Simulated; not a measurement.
Run report: C$_{18}$O, geometry relaxation (part 3 of 3)

Continued. System: C$_{18}$O (slab, 19 atoms in the cell). Method: DFT PBEsol, scalar-relativistic, plane waves, PAW, spin-polarised; cutoff 420 eV, 2×2×1 k-mesh, Fermi–Dirac smearing of 0.05 eV, collinear spins. It belongs to a series of runs on one base structure; here: start relaxed.

Geometry of the input (Å; fractional positions):
```
7.3980  0.0000  0.0000
-3.6990  6.4069  0.0000
0.0000  0.0000  11.0000
C  0.0000  0.0000  0.0909
C  0.2222  0.1111  0.0909
C  0.0000  0.3333  0.0909
C  0.2222  0.4444  0.0909
C  -0.0000  0.6667  0.0909
C  0.2222  0.7778  0.0909
C  0.3333  0.0000  0.0909
C  0.5556  0.1111  0.0909
C  0.3333  0.3333  0.0909
C  0.5556  0.4444  0.0909
C  0.3333  0.6667  0.0909
C  0.5556  0.7778  0.0909
C  0.6667  0.0000  0.0909
C  0.8889  0.1111  0.0909
C  0.6667  0.3333  0.0909
C  0.8889  0.4444  0.0909
C  0.6667  0.6667  0.0909
C  0.8889  0.7778  0.0909
O  0.6081  0.9222  0.2127
```

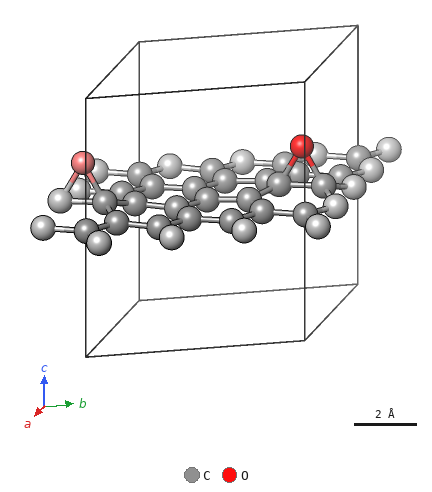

Figure 1. The geometry at step 3 of the log (ball-and-stick view of the cell of the calculation, with the vacuum cut short, seen slightly off an axis; neighbours outside the cell are drawn fainter).

### What the program printed, continued
```
relax step   6: F+E_penalty+E_count = -4997.73517634 eV  Δ(F+E_penalty+E_count) = -1.346e-3 eV  max|allowed force component| = 4.477e-2 eV/Å  Δτ_max = 0.0073 Å  (12 SCF iters, accepted)
NSCF: frozen V_eff on 4 k-points
the search or the solves at the SCF's close may have found levels that the self-consistency loop had missed (the run counts none). By its estimate they hold under 1e-12 electrons; where the run keeps them, the occupations were computed again with them
the band table was solved once a step of the walk had ended and its energy, with any forces and stress, was formed, with the checks that follow a solve (3408 applications of the Hamiltonian). They found nothing against the state; the energy, forces and stress were not computed again (output.eigenvalues in the input reference)
WARN: The output density's exchange-correlation potential varies sharply where the density is thin. Do not read a vacuum level from v_tot or v_xc, or from such a field of the output density. On a cell that repeats whose density bears no net charge and no dipole along the vacuum's axis use v_es (v_loc + v_h of the components); under efield.dipole_correction with no amplitude use v_es + v_field, which holds any external_charges[].barrier, or the levels of the report's work_function block, which leave it out; under a non-zero efield.amplitude the vacuum is tilted and has no level; on a cell that repeats and bears such a dipole with no correction it is tilted too, and efield.dipole_correction with no amplitude gives each side of its ramp a level where efield: is served; in a cell that repeats whose density bears a net charge (total_charge, or a fill off its count) it is curved and has none; of a slab under crystal.periodic whose density bears no net charge use v_es, which has a level on each side, short of where the two are joined; of another it falls or rises all the way out and has none; of a slab beside external_charges read slab_vacuum_level instead, which it has where they leave it neutral. The grid or the basis barely resolves most such structure, and the values can differ between equally converged runs; as a rule a tighter scf.convergence.dr2_threshold does not remove it. Where the density itself ripples (under the LDA too) a higher basis.ecutwfc lessens it. The files hold the spikes' plane waves up to the density's cutoff. Files: v_tot_of_output_density and the like, and their columns of v_z.tsv (output.write_potential); v_xc_of_output_density and the like, and their columns of v_comp_z.tsv (output.write_potential_components). Measured: with its Gaussian average of σ = 0.25 Å subtracted twice, the exchange-correlation potential is over 0.1 eV at 157 of the grid points where the equally averaged density (valence and model cores) is under 1e-3 e/Å³, and 0.364 eV at the most among them, at an averaged density of 1.5e-6 e/Å³. The input density's (outcome.potential() and, of a run that writes arrays, v_tot and v_xc) is over 0.1 eV, so measured, at 157 points of its own thin density, 0.362 eV at the most. See output.write_potential in the manual, Limitations
Magnetization: 0.0000 μB (39.0000 up, 39.0000 down)
Absolute magnetization: 0.0001 μB (∫|ρ↑−ρ↓|, with the PAW one-centre terms)
Spin contamination: 0.0000 ħ² per cell (⟨S²⟩ above its minimum at these occupations)
Per-site moments (μB) at R_I (Å): [(3.93270148765933e-6, 0.5748824350911801), (-1.3780250534002622e-6, 0.581169404204176), (4.045359191281774e-6, 0.5813648222708002), (-4.052042023078861e-6, 0.5813648222708002), (1.3466163091105784e-6, 0.5811383729264006), (-3.93063364141927e-6, 0.5749538843787726), (3.9568224424174626e-6, 0.5748867751217084), (-4.228047460369678e-6, 0.5748867751217084), (1.6197974826991043e-6, 0.581169404204176), (-4.075153164761806e-6, 0.5813816470703678), (4.2279346999692195e-6, 0.5749538843787726), (-7.38137767092678e-7, 0.5968787667524996), (7.402678235171029e-7, 0.5968659399948161), (-4.215196554649801e-6, 0.5748824350911801), (4.064562147348901e-6, 0.5813816470703678), (-1.5978283300902946e-6, 0.5811383729264006), (4.267642308976862e-6, 0.5749807066157523), (-3.959352560675255e-6, 0.5749807066157523), (-1.9532244834175765e-8, 0.5968659399948161)]
Free energy (F): -4997.735176 eV
Harris-Foulkes:  -4997.735176 eV  (|F-HF|=1.24e-10)
Internal energy: -4997.716906 eV  (E = F + TS)
E sigma→0 (E₀):  -4997.726041 eV
Entropy (-TS):   -0.018271 eV (-0.962 meV/atom)
Fermi energy:    -0.881331 eV
--- Per-component energies (eV) ---
  E_band       = -795.900933
  E_kinetic    = 1809.888838
  E_local      = -16496.520892  (includes V_loc(G=0)·N_el)
  E_nonlocal   = 540.861673
[...]
  E_hartree    = 7333.342317
  E_xc         = -928.558115
  E_vxc        = -1156.759278  (∫ρ·V_xc dr)
  E_paw        = -1870.320248  (= ΣΔE_a)
  E_vpaw       = -160.058493  (= ΣTr[D̂ρ^β])
  E_aug_tail   = 0.002514  (compensation charges beyond the density's cutoff)
  E_ewald      = 4613.171911
  E_core_change = 0.415097  (= ΣΔE_core)
  E_smearing   = -0.018271  (= −TS)
  E_closure    = 0.000000  (closes the sum)
  Σ components = -4997.735176   (vs F -4997.735176, Δ=0.00e0)
--- Forces (eV/Å), atoms counted from 1 ---
  atom   1  C      0.00962633    -0.00773424    -0.00126111
  atom   2  C     -0.01033193    -0.02127589    -0.00428233
  atom   3  C     -0.01118306    -0.00006771     0.01864820
  atom   4  C      0.00629192     0.00177956     0.02093824
  atom   5  C     -0.00720807     0.01787623    -0.00414917
  atom   6  C      0.01040215     0.02586786     0.00771815
  atom   7  C      0.00088216    -0.02748915     0.01037585
  atom   8  C      0.04476643    -0.01632480    -0.02881916
  atom   9  C     -0.00749196     0.01712104    -0.00170399
  atom  10  C      0.00185269     0.01228683     0.01031634
  atom  11  C      0.03180086     0.00790245    -0.03046284
  atom  12  C      0.00065031    -0.01618085     0.03802923
  atom  13  C     -0.00272373     0.02228834     0.03677172
  atom  14  C     -0.03850957    -0.00761356    -0.03079348
  atom  15  C      0.01747667     0.01397004     0.02551048
  atom  16  C     -0.00806484    -0.03249786    -0.00681438
  atom  17  C     -0.02478111     0.00265119    -0.03313226
  atom  18  C     -0.00569225     0.00691937     0.00600727
  atom  19  O     -0.00776166     0.00052179    -0.03289769
  max |Σ_I F_I| component: 1.35e-6 eV/Å
--- Band table (eV; the first three rows and the last of 8) ---
  k-point 0 ↑: bands = ["-24.2933", "-20.1345", "-17.9737", "-17.9681", "-17.8890", "-17.8498", "-17.7534", "-16.3644", "-13.6430", "-13.6022", "-13.4912", "-13.1079", "-11.7382", "-11.5592", "-11.0085", "-10.7460", "-10.7234", "-10.6352", "-10.5990", "-10.4892", "-8.3743", "-7.6811", "-7.6546", "-7.2542", "-6.8300", "-6.8025", "-6.7713", "-6.7369", "-5.6694", "-5.6597", "-5.5758", "-5.5115", "-5.4294", "-4.4681", "-4.1718", "-4.0011", "-3.4276", "-2.0189", "-0.9816", "-0.7810", "0.1460", "2.1313", "2.6648", "3.8135", "3.9963", "4.0253", "4.0594", "4.2378", "4.8713", "5.0809", "5.9682", "6.0510", "6.0536", "6.1080", "6.1166", "6.3388", "6.4997", "6.5605", "6.5743"]
  k-point 1 ↑: bands = ["-24.2900", "-19.8392", "-19.3037", "-18.5668", "-17.8330", "-16.1458", "-16.1087", "-16.0046", "-15.2719", "-15.1874", "-13.8494", "-12.5249", "-12.4440", "-12.3652", "-12.1357", "-9.5419", "-9.4775", "-9.1587", "-9.0717", "-8.9404", "-8.6692", "-8.0108", "-7.9591", "-7.7159", "-7.4640", "-7.4588", "-7.1469", "-6.6416", "-6.3362", "-6.0529", "-5.9505", "-5.3052", "-5.2800", "-4.1277", "-3.7257", "-3.5894", "-3.4312", "-3.0718", "-2.1249", "-0.4734", "1.1700", "1.5845", "1.9701", "2.5657", "3.4600", "3.6287", "4.7564", "4.7764", "5.2598", "5.2869", "5.4120", "5.6796", "5.6857", "5.8159", "5.9186", "6.2488", "6.5711", "6.9910", "7.0960"]
  k-point 2 ↑: bands = ["-24.2902", "-19.7915", "-19.3760", "-18.5042", "-17.9309", "-16.0967", "-16.0465", "-15.9853", "-15.5592", "-14.5736", "-14.2937", "-12.5893", "-12.3962", "-12.3157", "-12.1832", "-9.5042", "-9.4407", "-9.2528", "-8.9934", "-8.9291", "-8.8648", "-8.0216", "-7.6945", "-7.5522", "-7.5452", "-7.3753", "-7.3333", "-6.5503", "-6.3023", "-6.2438", "-5.6424", "-5.5112", "-5.1194", "-4.1189", "-3.9593", "-3.5350", "-3.3576", "-3.1323", "-2.6456", "0.2856", "1.1069", "1.6214", "1.6239", "2.7515", "3.4806", "3.6101", "4.0556", "4.8228", "5.0095", "5.2388", "5.3741", "5.7471", "5.8329", "5.8369", "6.3431", "6.6388", "6.6868", "7.1537", "7.1833"]
  k-point 3 ↓: bands = ["-24.2902", "-19.7914", "-19.3761", "-18.5043", "-17.9309", "-16.0965", "-16.0464", "-15.9853", "-15.5593", "-14.5736", "-14.2938", "-12.5893", "-12.3960", "-12.3157", "-12.1833", "-9.5041", "-9.4408", "-9.2528", "-8.9933", "-8.9291", "-8.8648", "-8.0215", "-7.6943", "-7.5520", "-7.5453", "-7.3752", "-7.3334", "-6.5504", "-6.3026", "-6.2441", "-5.6425", "-5.5110", "-5.1190", "-4.1192", "-3.9592", "-3.5350", "-3.3577", "-3.1323", "-2.6455", "0.2855", "1.1068", "1.6212", "1.6242", "2.7518", "3.4805", "3.6101", "4.0556", "4.8228", "5.0096", "5.2389", "5.3741", "5.7472", "5.8327", "5.8368", "6.3429", "6.6389", "6.6868", "7.1540", "7.1832"]
--- Relaxed structure (6 steps of the walk, 6 accepted, 0 SCFs on fresh bases) ---
  F+E_penalty+E_count = -4997.73517634 eV   max|allowed force component| = 4.477e-2 eV/Å
  atoms:
    - { symbol: C, position: [-3.395619882063912e-5, 0.003674279965042946, 0.08949339053406756] }
    - { symbol: C, position: [0.22294150744122934, 0.11460062795823267, 0.08534953353270158] }
    - { symbol: C, position: [0.0009796035249878265, 0.3355154917831773, 0.08318299584924488] }
    - { symbol: C, position: [0.2209576750114674, 0.44577755286410536, 0.08318967022902968] }
    - { symbol: C, position: [-0.0010206021194082981, 0.666687986447159, 0.08535232975280022] }
    - { symbol: C, position: [0.22188110125916888, 0.7775723845629181, 0.08940359008426195] }
    - { symbol: C, position: [0.3349588622878686, 0.003709556630401599, 0.08937783781732525] }
    - { symbol: C, position: [0.5524368864021314, 0.11548218538269024, 0.0911334460339651] }
    - { symbol: C, position: [0.33288862300814515, 0.3344915822921601, 0.08393565198148564] }
    - { symbol: C, position: [0.5560537674713597, 0.44574324175407154, 0.08325452989735795] }
    - { symbol: C, position: [0.327620622844085, 0.6658085506509639, 0.09117863398906441] }
    - { symbol: C, position: [0.5524089990566083, 0.773570601041044, 0.1142707843800263] }
    - { symbol: C, position: [0.6694905438412377, 0.007712482484985714, 0.1142412159206379] }
    - { symbol: C, position: [0.8942921286289278, 0.11547766187498346, 0.09118491030686082] }
    - { symbol: C, position: [0.6657726621814992, 0.33547775416383835, 0.08316371861851628] }
    - { symbol: C, position: [0.8890490477040222, 0.4468089877651827, 0.08392725553037349] }
    - { symbol: C, position: [0.669426522185359, 0.6658080028711213, 0.09123078486582396] }
    - { symbol: C, position: [0.8869400316447744, 0.777602174512851, 0.0894754287671834] }
    - { symbol: O, position: [0.6110293738253559, 0.8906880949950691, 0.2267453919092732] }
```

### Trajectory as extended XYZ (Å, eV, eV/Å), 6 frames, from step=1 to step=6
```
19
Lattice="7.3980 0.0000 0.0000 -3.6990 6.4069 0.0000 0.0000 0.0000 11.0000" Properties=species:S:1:pos:R:3:forces:R:3 step=1 energy=-4996.49221
C     0.0000    0.0000    1.0000   -0.7810   0.7424   0.0135
C     1.2330    0.7119    1.0000    0.1633   0.5549   0.1245
C    -1.2330    2.1356    1.0000    0.1174  -0.3886  -0.0573
C     0.0000    2.8475    1.0000   -0.0438   0.4033  -0.0365
C    -2.4660    4.2712    1.0000    0.0637  -0.4704   0.0320
C    -1.2330    4.9831    1.0000    0.6036  -0.7319  -0.1305
C     2.4660    0.0000    1.0000    0.4845   0.7580  -0.1074
C     3.6990    0.7119    1.0000   -2.6719   1.4926  -1.9908
C     1.2330    2.1356    1.0000   -0.0115  -0.5410  -0.0109
C     2.4660    2.8475    1.0000   -0.0102   0.2823   0.0512
C     0.0000    4.2712    1.0000   -1.9760  -0.9090  -0.8061
C     1.2330    4.9831    1.0000   -0.3374  -0.7969   1.8695
C     4.9320    0.0000    1.0000   -0.3319   1.6929   1.3626
C     6.1650    0.7119    1.0000    2.5936   1.1313  -1.2135
C     3.6990    2.1356    1.0000   -0.2434  -0.4290  -0.0725
C     4.9320    2.8475    1.0000    0.0495   0.4786  -0.0434
C     2.4660    4.2712    1.0000    1.7848  -0.5801  -0.3079
C     3.6990    4.9831    1.0000   -0.6770  -0.6996  -0.0715
O     1.0873    5.9085    2.3400    1.2236  -1.9899   1.3949
19
Lattice="7.3980 0.0000 0.0000 -3.6990 6.4069 0.0000 0.0000 0.0000 11.0000" Properties=species:S:1:pos:R:3:forces:R:3 step=2 energy=-4997.34151
C    -0.0004    0.0081    0.9784   -0.5355   0.4481  -0.0084
C     1.2304    0.7219    0.9712   -0.0205   0.2797  -0.0678
C    -1.2321    2.1401    0.9456    0.0631  -0.2207  -0.0563
C    -0.0066    2.8513    0.9567   -0.0648   0.1826   0.0060
C    -2.4707    4.2658    0.9609   -0.0071  -0.2943  -0.0430
C    -1.2399    4.9798    0.9664    0.5023  -0.4363   0.0444
C     2.4582    0.0065    0.9716    0.5940   0.4762   0.0322
C     3.6733    0.7228    0.9834   -0.9785   0.4601  -0.8678
C     1.2280    2.1388    0.9745    0.0116  -0.2982  -0.0056
C     2.4624    2.8490    0.9788    0.0813   0.2002  -0.0666
C    -0.0226    4.2647    0.9913   -0.6898  -0.0928  -0.1890
C     1.2299    4.9728    1.1377   -0.3401  -0.0942   1.4972
C     4.9312    0.0146    1.1412   -0.2554   1.1042   1.1255
C     6.1867    0.7274    0.9769    0.8104   0.2028  -0.4093
C     3.6881    2.1368    0.9558   -0.0557  -0.2334  -0.0055
C     4.9269    2.8474    0.9563   -0.0031   0.3061  -0.0192
C     2.4787    4.2641    1.0187    0.8221  -0.0911  -0.1092
C     3.6957    4.9805    0.9849   -0.5082  -0.4434   0.0351
O     1.1610    5.8641    2.4896    0.5740  -1.4558  -0.8925
19
Lattice="7.3980 0.0000 0.0000 -3.6990 6.4069 0.0000 0.0000 0.0000 11.0000" Properties=species:S:1:pos:R:3:forces:R:3 step=3 energy=-4997.63764
C    -0.0127    0.0220    0.9590    0.1009   0.0580   0.0262
C     1.2258    0.7363    0.9205   -0.0684  -0.1469  -0.0576
C    -1.2342    2.1464    0.9078    0.0564   0.1745  -0.0041
C    -0.0136    2.8596    0.9221   -0.0928  -0.1457  -0.0382
C    -2.4747    4.2667    0.9299   -0.0316   0.0753   0.0452
C    -1.2367    4.9815    0.9684   -0.0350  -0.0502  -0.0054
C     2.4625    0.0219    0.9567   -0.0835   0.0078   0.0081
C     3.6550    0.7386    0.9745    0.5206  -0.3908   0.6260
C     1.2241    2.1457    0.9297   -0.0035  -0.0089  -0.0406
C     2.4618    2.8578    0.9289    0.1117  -0.0894  -0.0123
C    -0.0396    4.2661    1.0029    0.1668   0.2320   0.1563
C     1.2235    4.9638    1.2566    0.1039   0.0978   0.8048
C     4.9249    0.0406    1.2972    0.0640   0.2525  -0.3122
C     6.1938    0.7416    0.9784   -0.5239  -0.4268   0.4966
C     3.6814    2.1434    0.9129    0.0197   0.2567  -0.0383
C     4.9225    2.8557    0.9221   -0.0085   0.0588  -0.0167
C     2.4887    4.2645    1.0199   -0.1515   0.1937  -0.0619
C     3.6849    4.9814    0.9772    0.0480  -0.0570  -0.0090
O     1.2407    5.7229    2.5753   -0.1933  -0.0914  -1.5669
19
Lattice="7.3980 0.0000 0.0000 -3.6990 6.4069 0.0000 0.0000 0.0000 11.0000" Properties=species:S:1:pos:R:3:forces:R:3 step=4 energy=-4997.71656
C    -0.0122    0.0234    0.9697    0.0333   0.0157   0.0041
C     1.2254    0.7356    0.9278   -0.0402  -0.0551  -0.0008
C    -1.2341    2.1485    0.9185    0.0093   0.0979  -0.0073
C    -0.0146    2.8584    0.9246   -0.0231  -0.1077  -0.0065
C    -2.4746    4.2690    0.9352   -0.0214   0.0391  -0.0111
C    -1.2369    4.9815    0.9722    0.0394  -0.0083   0.0425
C     2.4617    0.0232    0.9669    0.0287   0.0028   0.0324
C     3.6547    0.7413    0.9937    0.3799  -0.3478   0.2028
C     1.2243    2.1447    0.9307    0.0114   0.0285  -0.0183
C     2.4634    2.8578    0.9295    0.0267  -0.0858  -0.0343
C    -0.0406    4.2650    1.0054    0.0805   0.1794  -0.0039
C     1.2246    4.9608    1.2511    0.0411  -0.1623   0.3489
C     4.9256    0.0381    1.2696   -0.0037   0.6250  -0.2379
C     6.1942    0.7425    0.9941   -0.3960  -0.3294   0.1466
C     3.6825    2.1475    0.9207    0.0243   0.1204   0.0040
C     4.9232    2.8595    0.9272   -0.0012  -0.0034   0.0026
C     2.4894    4.2650    1.0116   -0.0497   0.1154  -0.1039
C     3.6853    4.9818    0.9762   -0.0128  -0.0193   0.0375
O     1.2370    5.7127    2.5153   -0.1265  -0.1051  -0.3977
19
Lattice="7.3980 0.0000 0.0000 -3.6990 6.4069 0.0000 0.0000 0.0000 11.0000" Properties=species:S:1:pos:R:3:forces:R:3 step=5 energy=-4997.73383
C    -0.0150    0.0230    0.9780   -0.0228   0.0231   0.0093
C     1.2249    0.7325    0.9369    0.0241   0.0224   0.0056
C    -1.2350    2.1501    0.9207    0.0195  -0.0291  -0.0359
C    -0.0142    2.8556    0.9211    0.0009   0.0162  -0.0362
C    -2.4743    4.2728    0.9376    0.0219  -0.0005   0.0026
C    -1.2333    4.9831    0.9806   -0.0237  -0.0582  -0.0004
C     2.4657    0.0226    0.9808   -0.0043   0.0481  -0.0050
C     3.6627    0.7389    1.0004   -0.0900   0.0643   0.0482
C     1.2250    2.1420    0.9269    0.0174   0.0078   0.0002
C     2.4650    2.8560    0.9199   -0.0283  -0.0136  -0.0195
C    -0.0367    4.2664    1.0002   -0.0727  -0.0409   0.0530
C     1.2255    4.9544    1.2612   -0.0118   0.0430  -0.1090
C     4.9248    0.0510    1.2604   -0.0097  -0.0528  -0.0918
C     6.1857    0.7391    0.9975    0.1018   0.0500   0.0521
C     3.6856    2.1504    0.9219   -0.0369  -0.0570  -0.0466
C     4.9239    2.8631    0.9275    0.0156   0.0436   0.0073
C     2.4866    4.2664    0.9981    0.0954  -0.0337   0.0505
C     3.6835    4.9830    0.9790    0.0123  -0.0359  -0.0027
O     1.2280    5.7061    2.4914   -0.0088   0.0032   0.1180
19
Lattice="7.3980 0.0000 0.0000 -3.6990 6.4069 0.0000 0.0000 0.0000 11.0000" Properties=species:S:1:pos:R:3:forces:R:3 step=6 energy=-4997.73518
C    -0.0138    0.0235    0.9844    0.0096  -0.0077  -0.0013
C     1.2254    0.7342    0.9388   -0.0103  -0.0213  -0.0043
C    -1.2338    2.1496    0.9150   -0.0112  -0.0001   0.0186
C    -0.0143    2.8560    0.9151    0.0063   0.0018   0.0209
C    -2.4736    4.2714    0.9389   -0.0072   0.0179  -0.0041
C    -1.2348    4.9818    0.9834    0.0104   0.0259   0.0077
C     2.4643    0.0238    0.9832    0.0009  -0.0275   0.0104
C     3.6598    0.7399    1.0025    0.0448  -0.0163  -0.0288
C     1.2254    2.1430    0.9233   -0.0075   0.0171  -0.0017
C     2.4649    2.8558    0.9158    0.0019   0.0123   0.0103
C    -0.0391    4.2657    1.0030    0.0318   0.0079  -0.0305
C     1.2253    4.9562    1.2570    0.0006  -0.0162   0.0380
C     4.9244    0.0494    1.2567   -0.0027   0.0223   0.0368
C     6.1888    0.7398    1.0030   -0.0385  -0.0076  -0.0308
C     3.6845    2.1494    0.9148    0.0175   0.0140   0.0255
C     4.9244    2.8626    0.9232   -0.0081  -0.0325  -0.0068
C     2.4896    4.2657    1.0035   -0.0248   0.0027  -0.0331
C     3.6852    4.9820    0.9842   -0.0057   0.0069   0.0060
O     1.2257    5.7065    2.4942   -0.0078   0.0005  -0.0329
```

### Results in brief

```json
{"quantity": "outcome", "value": "converged"}
{"quantity": "electrons treated", "value": "78"}
{"quantity": "free energy", "value": "−4997.7352 eV"}
{"quantity": "Fermi energy", "value": "−0.881 eV"}
{"quantity": "net moment of the cell", "value": "0.00 μB"}
{"quantity": "integrated absolute moment", "value": "0.00 μB"}
{"quantity": "final volume", "value": "521.38 Å³"}
{"quantity": "largest force (length of the vector) at the end", "value": "0.056 eV/Å"}
{"quantity": "hardware", "value": "1 thread of Arm Neoverse V1, 24 GiB of memory available, shared host"}
{"quantity": "wall time", "value": "2.7 min"}
{"quantity": "peak memory", "value": "0.82 GiB"}
```

Warnings of the run: starting moments were lost or changed; the exchange-correlation potential is rough where the density is thin. The k-point mesh may be coarse for a cell of this size, so the results may not be converged.
